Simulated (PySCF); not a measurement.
**SiCl (charge −1, triplet): density, localisation and related maps**

| atom | x (Å) | y (Å) | z (Å) |
| --- | --- | --- | --- |
| Si | 0.0000 | 0.0000 | -1.2555 |
| Cl | 0.0000 | 0.0000 | 1.0045 |

Method: PBE0/aug-cc-pVDZ(-PP), non-relativistic Hamiltonian with scalar-relativistic core potentials where named, at a bond length of 2.260 Å (PySCF).

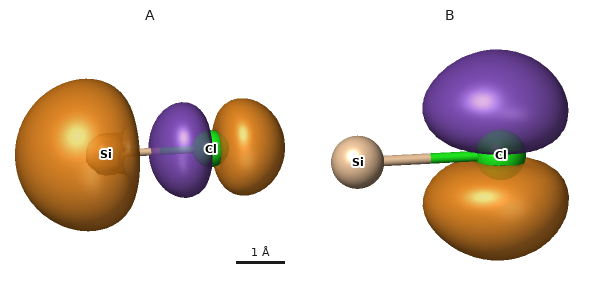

Figure 1. Two frontier β-spin orbitals, each drawn at the value that holds 80 % of its norm (orange and purple are the two phases), in no order; of a degenerate pair one member is drawn.

Name the orbitals and rank them from lowest to highest energy.

Answer. Orbital B: π, occupied in this spin, −3.80 eV; mainly on Cl (95 %).
Orbital A: σ, occupied in this spin, −2.76 eV; shared between the atoms (Si 70 %, Cl 30 %).

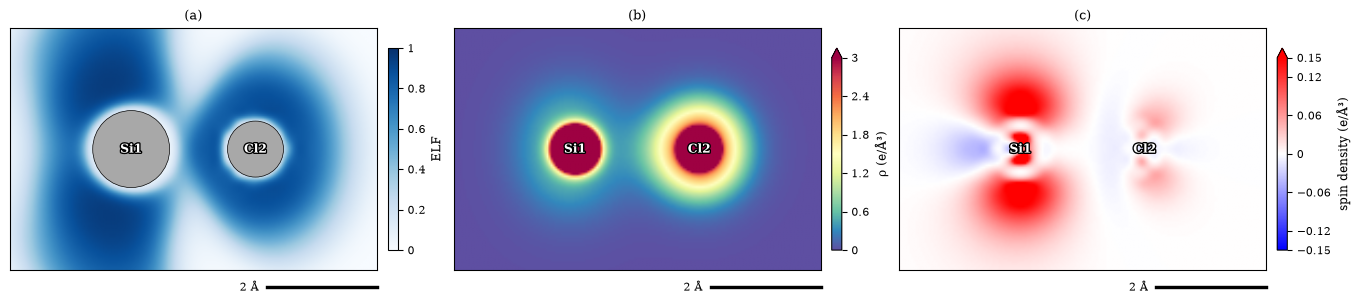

Figure 2. (a) electron localisation function; (b) electron density; (c) spin density (α minus β) on a plane that holds the molecular axis. Grey discs cover the atomic cores in the ELF map.

What does the map show?

Answer. The plane passes through Si and Cl nuclei. Si–Cl (2.26 Å): ρ at the midpoint is about 0.57 e/Å³, with its minimum of 0.42 e/Å³ about 0.8 Å from Si; the ELF peaks at about 0.85 between the atoms; a shared but strongly polarised pair. The ELF also peaks beside Si1 and Cl2, away from the bonds: non-bonding electrons, paired or unpaired. The unpaired spin (2 electrons) lies mostly on Si1 (about 1.9) and Cl2 (about 0.1), in electrons by Hirshfeld's partition.
